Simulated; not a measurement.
# Re(0001) / 3 layers Os(0001) / Re(0001): conductance against the plane-wave cutoff, part 2 of 2

Wanted: the least effort in the plane-wave cutoff that serves for the transmission of Re(0001) / 3 layers Os(0001) / Re(0001).

unnamed code; plane-wave DFT, PBE, PAW files; ballistic transport by layer matching (Landauer), zero bias.

So far: Set-up; Rung 1; Rung 2; Rung 3; Rung 4; Rung 5.

### 7. Rung 6

This rung of a ladder sets the plane-wave cutoff to 420 eV.

Contents of input.yaml:

```yaml
crystal:
  lattice:
    - [2.7608, 0.0, 0.0]
    - [-1.3804, 2.3909229348, 0.0]
    - [0.0, 0.0, 26.4167271554]
  atoms:
    - { symbol: Re, position: [0.3333333333, 0.6666666667, 0.0421910706] }
    - { symbol: Re, position: [0.6666666667, 0.3333333333, 0.1265732118] }
    - { symbol: Re, position: [0.3333333333, 0.6666666667, 0.2109553529] }
    - { symbol: Re, position: [0.6666666667, 0.3333333333, 0.2953374941] }
    - { symbol: Os, position: [0.3333333333, 0.6666666667, 0.3776220196] }
    - { symbol: Os, position: [0.6666666667, 0.3333333333, 0.4578089294] }
    - { symbol: Os, position: [0.3333333333, 0.6666666667, 0.5379958392] }
    - { symbol: Re, position: [0.6666666667, 0.3333333333, 0.6202803647] }
    - { symbol: Re, position: [0.3333333333, 0.6666666667, 0.7046625059] }
    - { symbol: Re, position: [0.6666666667, 0.3333333333, 0.7890446471] }
    - { symbol: Re, position: [0.3333333333, 0.6666666667, 0.8734267882] }
    - { symbol: Re, position: [0.6666666667, 0.3333333333, 0.9578089294] }
kpoints:
  mp_grid: { grid: [13, 13, 1] }
hamiltonian:
  xc: pbe
scf:
  occupations: { method: fermi_dirac, width: 0.1 }
output:
  transmission:
    leads: [[0, 2]]
    kmesh: [20, 20]
    e_range: [-0.27, 0.27]
    de: 0.036
basis:
  ecutwfc: 420
```

The run is started by

```sh
dft run input.yaml --threads 4 --pin off --max-ram 8192MiB --backend cpu --events-out ev --progress --plain --runs-dir out
```

Numbers of over 12 decimals in the logs are rounded to 6 here.

Log:

```text
[...]
Crystal: 12 atoms, lattice volume = 174.373 Å³
Basis set: ecut = 420 eV, 3419 PW (Γ)
Bands: 110, of which v1, the nominal top of the filled ones, is band 92 counted from 1 (91 counted from 0)
Symmetry: 12 space group operations
[...]
k-points: 21 of 169 (time reversal used)
[...]
SCF iter   1: F=—  HF=-131966.711836 eV  |F-HF|=—  |Δ(HF+E_count)|=         —  Δρ=1.70e-2  dr2=1.58e1  ethr=1.77e-3  ⟨swp⟩=5.0  Hψ=7355  notcnv=0
[...]
SCF iter   8: F=-131966.561206 eV  HF=-131966.561206 eV  |F-HF|=1.11e-9  |Δ(HF+E_count)|=   5.09e-9  Δρ=7.11e-7  dr2=1.52e-9  ethr=3.12e-11  ⟨swp⟩=1.0  Hψ=5637  notcnv=0
SCF 1 converged in 8 iterations: F = -131966.561206 eV  dr2 = 1.52e-9
[...]
transmission: 203 of 2024 steps passed
transmission: 405 of 2024 steps passed
[...]
transmission: 2024 of 2024 steps passed
SCF converged after 8 iterations
Free energy (F): -131966.561206 eV
[...]
Internal energy: -131966.253907 eV  (E = F + TS)
E sigma→0 (E₀):  -131966.407556 eV
Entropy (-TS):   -0.307300 eV (-25.608 meV/atom)
Fermi energy:    24.468911 eV
[...]
--- Band table (eV; the first three rows and the last of 21) ---
  k-point 0: bands = [... 88 lower, 23.2302, 23.4373, 23.4373, 23.5960, 23.5960, 23.6683, 23.6683, 24.1197, ... 14 higher]
  k-point 1: bands = [... 88 lower, 23.2215, 23.4183, 23.4337, 23.4843, 23.4912, 23.6976, 23.8682, 23.9078, ... 14 higher]
  k-point 2: bands = [... 88 lower, 23.4983, 23.5736, 23.5934, 23.6030, 23.7159, 23.8109, 23.8706, 23.9527, ... 14 higher]
  k-point 20: bands = [... 88 lower, 24.3197, 24.3452, 24.3576, 25.2303, 25.2787, 26.0347, 26.4006, 26.6109, ... 14 higher]
--- Transmission ---
  basis      : 55 plane waves across, 46 finite elements along
  points     : 44, standing for a mesh of 20 x 20
[...]
filled         : 0.8 meV over the level at which it is neutral
    channels       : 1.345000e0 a spin
[...]
slowest decay  : 0.0594 /Å at (0.1000, 0.1000)
  junction   : crystal 0 to crystal 0, -0.70 to 21.26 Å
    transmission   : 9.980987e-1 a spin
[...]
resistance     : 2.3408e-4 Ω µm² beyond half of each lead's own
```

Wall time 56 s (4 threads of Arm Neoverse V1, shared host); peak memory 0.82 GiB.

Numbers from this step:

```yaml
free_energy: -131966.5612 eV
energy_at_zero_smearing: -131966.4076 eV
fermi_energy: 24.47 eV
cell_area: 6.601 Å²
step_of_the_lead_s_potential: 8 meV
ballistic_conductance_of_the_lead: 1.56e15 S/m²
estimated_errors_of_the_lead_s_conductance: 0, 9.7, 0 % (band edges, k-mesh, distance from neutral)
lead_conductance_per_cell: 1.330 G₀
conductance_of_the_junction: 1.14e15 S/m²
junction_conductance_per_cell: 0.9746 G₀
estimated_errors_of_the_junction_s_conductance: 0.1, 0, 6.1, 2.8, 0 % (energy step, band edges, k-mesh, leads' steps, distance from neutral)
area_resistance_that_the_stack_adds_contact_term_taken_off_spin_by_spin: 0.2341 fΩ m²
```

Per spin. Transmission, zone mean against energy, zero at the Fermi level:

```
energy (eV)  transmission, zone mean
     -0.270                    0.966
     -0.234                    0.952
     -0.198                    0.930
     -0.162                    0.893
     -0.126                    0.936
     -0.090                    0.933
     -0.054                    0.976
     -0.018                    0.973
      0.018                    0.998
      0.054                    0.962
      0.090                    0.971
      0.126                    0.973
      0.162                    0.953
      0.198                    0.938
      0.234                    0.894
      0.270                    0.940
```

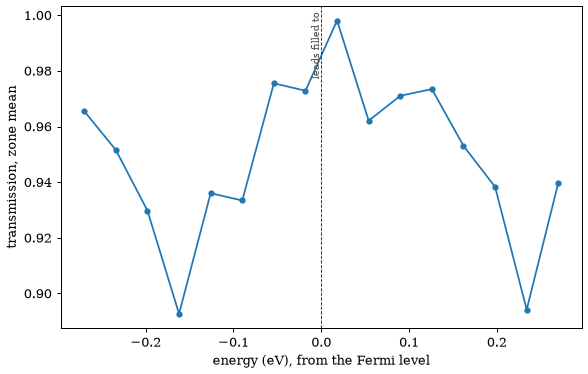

Transmission, zone mean against energy.

The lead's potential steps by 8 meV from period to period, small in itself. The program estimates the junction's conductance to 6.1 % from the k-mesh, 0 % from the leads' distance from neutral and 2.8 % from their steps.

### 8. Rung 7

This rung of a ladder sets the plane-wave cutoff to 500 eV.

input.yaml, as its differences from that of step 7:

```diff
@@ -31,2 +31,2 @@
 basis:
-  ecutwfc: 420
+  ecutwfc: 500
```

Log:

```text
[...]
Crystal: 12 atoms, lattice volume = 174.373 Å³
Basis set: ecut = 500 eV, 4297 PW (Γ)
Bands: 110, of which v1, the nominal top of the filled ones, is band 92 counted from 1 (91 counted from 0)
Symmetry: 12 space group operations
[...]
k-points: 21 of 169 (time reversal used)
[...]
--- Transmission ---
  basis      : 73 plane waves across, 45 finite elements along
  points     : 44, standing for a mesh of 20 x 20
[...]
filled         : 0.7 meV over the level at which it is neutral
    channels       : 1.345000e0 a spin
[...]
slowest decay  : 0.0594 /Å at (0.1000, 0.1000)
  junction   : crystal 0 to crystal 0, -0.70 to 21.26 Å
    transmission   : 9.977602e-1 a spin
[...]
resistance     : 2.3416e-4 Ω µm² beyond half of each lead's own
[key lines of the parts left out:]
SCF converged after 8 iterations
Free energy (F): -131966.593227 eV
Fermi energy:    24.468875 eV
```

The job ended after 79 s (4 threads; peak memory 0.99 GiB).

This step gave:

| Quantity | Value |
| --- | --- |
| free energy | -131966.5932 eV |
| energy at zero smearing | -131966.4396 eV |
| junction conductance per cell | 0.9745 G₀ |
| estimated errors of the junction's conductance | 0.2, 0.1, 6.1, 4.3, 0 % (energy step, band edges, k-mesh, leads' steps, distance from neutral) |
| area resistance that the stack adds (contact term taken off, spin by spin) | 0.2342 fΩ m² |

Per spin. Transmission, zone mean against energy, zero at the Fermi level:

```
energy (eV)  transmission, zone mean
     -0.270                    0.965
     -0.234                    0.952
     -0.198                    0.940
     -0.162                    0.893
     -0.126                    0.936
     -0.090                    0.934
     -0.054                    0.976
     -0.018                    0.973
      0.018                    0.998
      0.054                    0.962
      0.090                    0.971
      0.126                    0.973
      0.162                    0.953
      0.198                    0.938
      0.234                    0.894
      0.270                    0.940
```

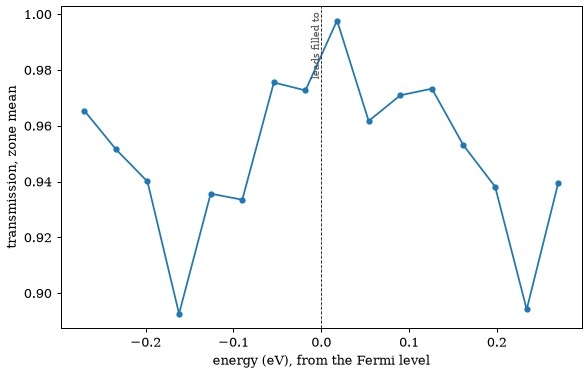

Transmission, zone mean, plotted against energy.

The conductance of the junction is 1.1e15 S/m², 0.0087 % under the 1.1e15 S/m² of the last finished run, within the error estimates, leads' steps apart, of 6.1 and 6.1 %.

### 9. Rung 8

This rung of a ladder sets the plane-wave cutoff to 600 eV.

input.yaml, as its differences from that of step 8:

```diff
@@ -31,2 +31,2 @@
 basis:
-  ecutwfc: 500
+  ecutwfc: 600
```

Log:

```text
[...]
Crystal: 12 atoms, lattice volume = 174.373 Å³
Basis set: ecut = 600 eV, 5901 PW (Γ)
Bands: 110, of which v1, the nominal top of the filled ones, is band 92 counted from 1 (91 counted from 0)
Symmetry: 12 space group operations
[...]
k-points: 21 of 169 (time reversal used)
[...]
--- Transmission ---
  basis      : 85 plane waves across, 41 finite elements along
  points     : 44, standing for a mesh of 20 x 20
[...]
filled         : 0.7 meV over the level at which it is neutral
    channels       : 1.345000e0 a spin
[...]
slowest decay  : 0.0594 /Å at (0.1000, 0.1000)
  junction   : crystal 0 to crystal 0, -0.70 to 21.26 Å
    transmission   : 9.976374e-1 a spin
[...]
resistance     : 2.3421e-4 Ω µm² beyond half of each lead's own
[key lines of the parts left out:]
SCF converged after 8 iterations
Free energy (F): -131966.598946 eV
Fermi energy:    24.468847 eV
```

The job ended after 79 s (4 threads; peak memory 1.2 GiB).

This step gave:

| Property | Result |
| --- | --- |
| free energy | -131966.5989 eV |
| energy at zero smearing | -131966.4453 eV |
| lead conductance per cell | 1.329 G₀ |
| junction conductance per cell | 0.9744 G₀ |
| estimated errors of the junction's conductance | 0.1, 0.5, 6.1, 2.9, 0 % (energy step, band edges, k-mesh, leads' steps, distance from neutral) |

Per spin. The transmission, zone mean by energy, zero at the Fermi level:

```
energy (eV)  transmission, zone mean
     -0.270                    0.965
     -0.234                    0.952
     -0.198                    0.941
     -0.162                    0.893
     -0.126                    0.936
     -0.090                    0.934
     -0.054                    0.976
     -0.018                    0.973
      0.018                    0.998
      0.054                    0.962
      0.090                    0.971
      0.126                    0.973
      0.162                    0.953
      0.198                    0.938
      0.234                    0.894
      0.270                    0.940
```

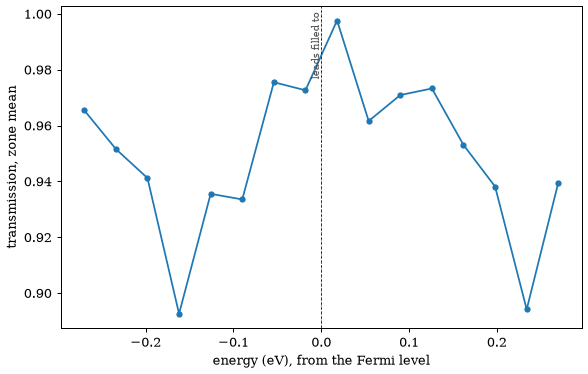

Transmission, zone mean, plotted against energy.

The conductance of the junction is 1.1e15 S/m², 0.017 % under the 1.1e15 S/m² of the last finished run, within the error estimates, leads' steps apart, of 6.1 and 6.1 %.

### 10. The ladder

Times are for 4 threads of Arm Neoverse V1, shared host. Results by setting:

```
no.  rung (eV)  conductance of the junction (S/m²)  area resistance that the stack adds (contact term taken off, spin by spin) (fΩ m²)  time  memory (GiB)
  1        420                             1.14e15                                                                              0.2341  56 s          0.82
  2        500                             1.14e15                                                                              0.2342  79 s          0.99
  3        600                             1.14e15                                                                              0.2342  79 s           1.2
```

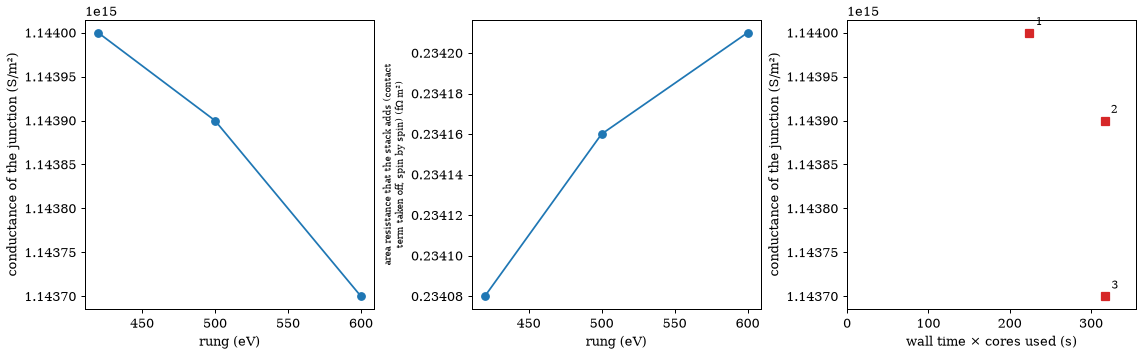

The series as plots; the last panel sets the first result against cost, with the runs numbered as in the table.

The runs together. Table of transmission, zone mean by energy, zero at the Fermi level:

```
energy (eV)    420  500 = 600
     -0.270  0.966      0.965
     -0.234  0.952      0.952
     -0.198  0.930      0.940
     -0.162  0.893      0.893
     -0.126  0.936      0.936
     -0.090  0.933      0.934
     -0.054  0.976      0.976
     -0.018  0.973      0.973
      0.018  0.998      0.998
      0.054  0.962      0.962
      0.090  0.971      0.971
      0.126  0.973      0.973
      0.162  0.953      0.953
      0.198  0.938      0.938
      0.234  0.894      0.894
      0.270  0.940      0.940
```

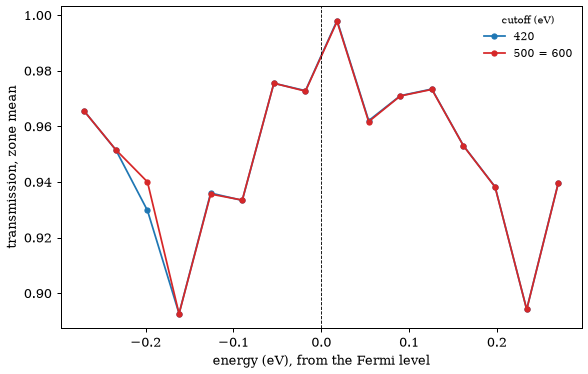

Transmission, zone mean, plotted against energy.

### 11. What came out

- conductance, plane-wave cutoff 420: 1.144×10¹⁵ S/m²
- conductance, plane-wave cutoff 500: 1.144×10¹⁵ S/m²
- conductance, plane-wave cutoff 600: 1.144×10¹⁵ S/m²

**Reading.** Over the ladder the conductance spans 16 %. Distance from the last rung (600, 79 s): 150: 13 % in 15 s; 200: 2.6 % in 16 s; 250: 0.55 % in 27 s; 300: 0.079 % in 38 s; 360: 0.061 % in 45 s; 420: 0.026 % in 56 s; 500: 0.017 % in 79 s. From 250 on, every rung lies within 2 % of the last, at 34 % of its time. That rung is coarser than advised, so other results of it aren't to be trusted. The area resistance, a difference of two terms and so more sensitive, spans 0.234 to 0.234 fΩ m² over the rungs at advised settings. The last rung is a reference, not a proven limit, and errors from the settings that all rungs share don't show in this ladder. Spin-orbit coupling is left out, which matters for Os and Re. Os(0001) is stretched by 0.98 % in plane to fit Re(0001), at its own atomic volume.

[Logs are printed without paths, hosts, clocks, repeated set-up lines and the standing remarks that a program may print on its own settings, such as how far it seeks lower states.]

[Hosts, paths, dates, database ids (printed as entryN), source tags and the programs' standing remarks are cut or masked in the printed files.]
